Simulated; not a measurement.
# Structure of AsP

AsP (space group Fm3̄m, No. 225), with a = 5.205 Å. This is the relaxed structure, by PBE.

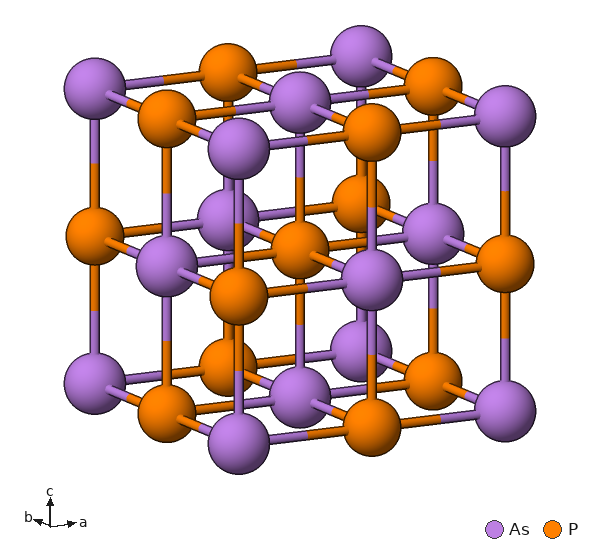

The picture shows more atoms than one cell owns: a corner is shared by eight cells, an edge by four and a face by two. That gives:

| element | place | drawn | share of each | atoms |
| --- | --- | --- | --- | --- |
| As | at a corner | 8 | 1/8 | 1 |
| As | on a face | 6 | 1/2 | 3 |
| P | on an edge | 12 | 1/4 | 3 |
| P | inside | 1 | 1 | 1 |

So the cell holds 4 As and 4 P, which is four formula units of AsP.

Its volume is 140.99 Å³ and the atoms in it weigh 423.58 u, so the density is 423.58 × 1.6605 / 140.99 = 4.99 g/cm³.

The structure was constructed for the calculation and doesn't come from an experiment.

Measured cost: 8.1 s on 2 threads of Arm Neoverse V2, shared host (cell relaxation, PBE, AsP, 2 atoms, k-mesh 14×14×14, cutoff 420 eV).
